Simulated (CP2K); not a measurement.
**Two attempts at C3N (SMILES [C]#CC#N)**

Aim: energy and forces of C3N at PM6.

Program for the calculation: CP2K 2026.2.

### Step 1. The molecule

C3N: 4 atoms, total charge 0, spin state doublet. As SMILES, `[C]#CC#N`. Geometry: relaxed at GFN2-xTB.

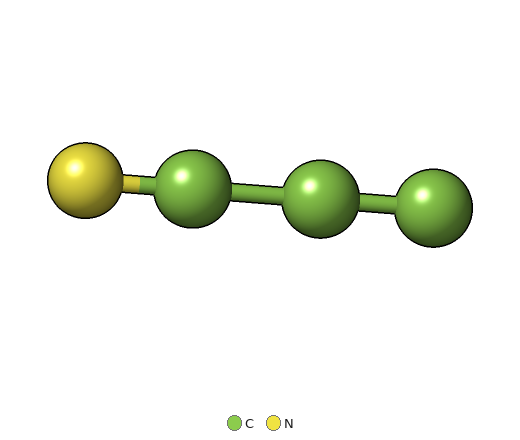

The structure, seen from a chosen angle (carbon green, nitrogen yellow).

### Step 2. Try one

Input file calc.inp:

```
&GLOBAL
   PROJECT_NAME calc
   RUN_TYPE ENERGY_FORCE
   PRINT_LEVEL MEDIUM
&END

&FORCE_EVAL
   METHOD QS
   &DFT
      CHARGE 0
      MULTIPLICITY 1
      &QS
         METHOD PM6
         EPS_DEFAULT 1.0E-10
         &SE
            &COULOMB
               CUTOFF [angstrom] 50
               RC_RANGE [angstrom] 0
            &END
            &EXCHANGE
               CUTOFF [angstrom] 50
               RC_RANGE [angstrom] 0
            &END
         &END
      &END
      # no periodic images
      &POISSON
         PERIODIC NONE
         POISSON_SOLVER ANALYTIC
      &END
      &SCF
         SCF_GUESS ATOMIC
         EPS_SCF 1.0E-07
         MAX_SCF 100
         ADDED_MOS 2
         &DIAGONALIZATION
            ALGORITHM STANDARD
         &END
         &MIXING
            METHOD DIRECT_P_MIXING
            ALPHA 0.4
         &END
      &END
      # extra output
      &PRINT
         &MOMENTS
            PERIODIC F
            REFERENCE COM
            MAX_MOMENT 1
         &END
         &MO ON
            ENERGIES T
            OCCUPATION_NUMBERS T
            NDIGITS 6
            &EACH
               QS_SCF 0
            &END
            ADD_LAST NUMERIC
         &END
         &HIRSHFELD OFF
         &END
      &END
   &END
   # structure
   &SUBSYS
      # box in angstrom
      &CELL
         ABC [angstrom] 9.8 9.5 10.9
         PERIODIC NONE
      &END
      &COORD
         UNIT bohr
         C      1.6824610    -1.4755548     2.7426729
         C      0.5999314    -0.5252683     0.9797852
         C     -0.6271434     0.5493434    -1.0224741
         N     -1.6552489     1.4514797    -2.6999840
      &END
      &TOPOLOGY
         &CENTER_COORDINATES
         &END
      &END
   &END
   &PRINT
      &FORCES ON
      &END
   &END
&END
```

Command:

```sh
$ OMP_NUM_THREADS=1 cp2k.psmp calc.inp > calc.out
```

Log:

```text
CP2K| version string:                                       CP2K version 2026.2
 CP2K| Input file name                                                  calc.inp

 GLOBAL| Basis set file name                                           BASIS_SET
 GLOBAL| Potential file name                                           POTENTIAL
 GLOBAL| Coordinate file name                                      __STD_INPUT__
 GLOBAL| Method name                                                        CP2K
 GLOBAL| Project name                                                       calc
 GLOBAL| Run type                                                   ENERGY_FORCE
 GLOBAL| FFT library                                                       FFTW3
 GLOBAL| Diagonalization library                                       ScaLAPACK
 GLOBAL| Global print level                                               MEDIUM
 GLOBAL| Total number of message passing processes                             1
 GLOBAL| Number of threads for this process                                    1
 GLOBAL| CPU model name                                                  UNKNOWN

 CELL| Volume [angstrom^3]:                                          1014.790000
 CELL| Vector a [angstrom]:       9.800     0.000     0.000   |a| =     9.800000
 CELL| Vector b [angstrom]:       0.000     9.500     0.000   |b| =     9.500000
 CELL| Vector c [angstrom]:       0.000     0.000    10.900   |c| =    10.900000
 CELL| Angle (b,c), alpha [degree]:                                    90.000000
 CELL| Angle (a,c), beta  [degree]:                                    90.000000
 CELL| Angle (a,b), gamma [degree]:                                    90.000000
 CELL| Numerically orthorhombic:                                             YES
 CELL| Periodicity                                                          NONE

 GENERATE|  Preliminary Number of Bonds generated:                             0
 GENERATE|  Achieved consistency in connectivity generation.

                                   2008 - 2015

 SEMIEMPIRICAL|                             Coulomb Integral cutoff/taper values
 SEMIEMPIRICAL| Cutoff [a.u.]                                             94.486
 SEMIEMPIRICAL| Taper  [a.u.]                                             94.486
 SEMIEMPIRICAL| Range  [a.u.]                                              0.000

 SEMIEMPIRICAL|                            Exchange Integral cutoff/taper values
 SEMIEMPIRICAL| Cutoff [a.u.]                                             94.486
 SEMIEMPIRICAL| Taper  [a.u.]                                             94.486
 SEMIEMPIRICAL| Range  [a.u.]                                              0.000

 *******************************************************************************
 *   ___                                                                       *
 *  /   \                                                                      *
 * [ABORT]                                                                     *
 *  \___/            Use the LSD option for an odd number of electrons         *
 *    |                                                                        *
 *  O/|                                                                        *
 * /| |                                                                        *
 * / \                                                   qs_environment.F:2033 *
 *******************************************************************************

 ===== Routine Calling Stack =====

            2 qs_init_subsys
            1 CP2K

Program received signal SIGABRT: Process abort signal.

Backtrace for this error:
#0  0x5a525ee8f957 in ???
#1  0x5a527f744cac in __pthread_kill_implementation
#2  0x5a527f6ebfb7 in raise
#3  0x5a527f6d5d37 in abort
#4  0x5a525f562d83 in ???
#5  0x5a525f564297 in ???
#6  0x5a525f564497 in ???
#7  0x5a525f132323 in ???
#8  0x5a525f135af3 in ???
#9  0x5a525ef3546f in ???
#10  0x5a525f816783 in ???
#11  0x5a525f819d0b in ???
#12  0x5a525ef30db3 in ???
#13  0x5a525ef2ef13 in ???
#14  0x5a527f6d6573 in __libc_start_call_main
#15  0x5a527f6d6657 in __libc_start_main_impl
#16  0x5a525ef2f06f in ???
#17  0xffffffffffffffff in ???
```

Wall time 0.22 s (1 thread of Arm Neoverse V1, shared host).

### Step 3. What went wrong

The run ended with an error.

The log says `\___/            Use the LSD option for an odd number of electrons`. The fault: the electron count doesn't fit the spin or reference typed: an even count needs an odd multiplicity, an odd count an even one. To mend it: reference UHF in place of RHF.

### Step 4. The mended input

Input file gas.inp:

```
&GLOBAL
  PROJECT gas
  RUN_TYPE ENERGY_FORCE
  PRINT_LEVEL MEDIUM
&END GLOBAL
&FORCE_EVAL
  METHOD Quickstep
  &DFT
    MULTIPLICITY 2
    SPIN_POLARIZED T
    &QS
      METHOD PM6
      EPS_DEFAULT 1.0E-10
      &SE
        &COULOMB
          CUTOFF [angstrom] 50
          RC_RANGE [angstrom] 0
        &END COULOMB
        &EXCHANGE
          CUTOFF [angstrom] 50
          RC_RANGE [angstrom] 0
        &END EXCHANGE
      &END SE
    &END QS
    &POISSON
      PERIODIC NONE
      POISSON_SOLVER ANALYTIC
    &END POISSON
    &SCF
      SCF_GUESS ATOMIC
      EPS_SCF 1.0E-07
      MAX_SCF 100
      ADDED_MOS 2
      MAX_DIIS 2
      &DIAGONALIZATION
        ALGORITHM STANDARD
      &END DIAGONALIZATION
      &MIXING
        METHOD DIRECT_P_MIXING
        ALPHA 0.4
      &END MIXING
    &END SCF
    &PRINT
      &MOMENTS
        PERIODIC F
        REFERENCE COM
        MAX_MOMENT 1
      &END MOMENTS
      &MO ON
        ENERGIES T
        OCCUPATION_NUMBERS T
        NDIGITS 6
        &EACH
          QS_SCF 0
        &END EACH
        ADD_LAST NUMERIC
      &END MO
      &HIRSHFELD OFF
      &END HIRSHFELD
    &END PRINT
  &END DFT
  &SUBSYS
    &CELL
      ABC 9.8 9.5 10.9
      PERIODIC NONE
    &END CELL
    &COORD
      UNIT bohr
      C      1.6824610    -1.4755548     2.7426729
      C      0.5999314    -0.5252683     0.9797852
      C     -0.6271434     0.5493434    -1.0224741
      N     -1.6552489     1.4514797    -2.6999840
    &END COORD
    &TOPOLOGY
      &CENTER_COORDINATES
      &END CENTER_COORDINATES
    &END TOPOLOGY
  &END SUBSYS
  &PRINT
    &FORCES ON
    &END FORCES
  &END PRINT
&END FORCE_EVAL
```

Command:

```sh
$ OMP_NUM_THREADS=1 cp2k.psmp -i gas.inp > gas.out 2>&1
```

Log:

```text
CP2K| version string:                                       CP2K version 2026.2
[...]
 GLOBAL| Method name                                                        CP2K
[...]
 GLOBAL| Run type                                                   ENERGY_FORCE
[...]
                             - Atoms:                                          4
[...]
                             - Spherical basis functions:                     16
[...]
 Number of electrons:                                                          9
[...]
     1 P_Mix/Diag. 0.40E+00    0.0     0.38099986       -15.3450332569 -1.53E+01
[...]
    65 DIIS/Diag.  0.61E-07    0.0     0.00000010       -19.8688663897 -1.31E-13
  *** SCF run converged in    65 steps ***
  Core-core repulsion energy [eV]:                            750.56274877585167
  Core Hamiltonian energy [eV]:                              -858.18797940427828
  Two-electron integral energy [eV]:                         -866.06823899034862
  Electronic energy [eV]:                                   -1291.22209889945248
  Total energy [eV]:                                         -540.65935012360103
  Atomic reference energy [eV]:                               547.68780144982850
  Heat of formation [kcal/mol]:                               162.07995083420676
[...]
 SE_DIPOLE| Moment [Debye]         -1.54636677       1.35669177      -2.52132681
 SE_DIPOLE| Derivative [a.u.]       0.00000000       0.00000000       0.00000000
 ENERGY| Total FORCE_EVAL ( QS ) energy [hartree]            -19.868866389657647
 FORCES| Atomic forces [hartree/bohr]
 FORCES|   Atom     x               y               z               |f|
 FORCES|      1 -2.85965527E-03  2.52708796E-03 -4.63074079E-03   6.00063014E-03
 FORCES|      2  1.00011845E-02 -8.83292607E-03  1.62590884E-02   2.10333599E-02
 FORCES|      3  8.90117984E-03 -7.72725675E-03  1.45497116E-02   1.87252666E-02
 FORCES|      4 -1.60427090E-02  1.40330949E-02 -2.61780593E-02   3.37577702E-02
 FORCES| Sum    -1.66533454E-16 -3.88578059E-16  1.11022302E-16
 FORCES| Total atomic force                                       4.37095242E-16
[...]
```

It took 0.4 s on 1 thread of Arm Neoverse V1, shared host.

### Step 5. Outcome

Level: PM6.

```
                                 quantity           value
                             total energy    -19.86887 Eh
                            dipole moment          3.25 D
       HOMO energy (highest over α and β)       -12.01 eV
        LUMO energy (lowest over α and β)        -2.66 eV
heat of formation at this unrelaxed shape  162.1 kcal/mol
                 largest force on an atom      1.736 eV/Å
```

The largest force is 1.74 eV/Å: the shape isn't a stationary point for this species at this level.
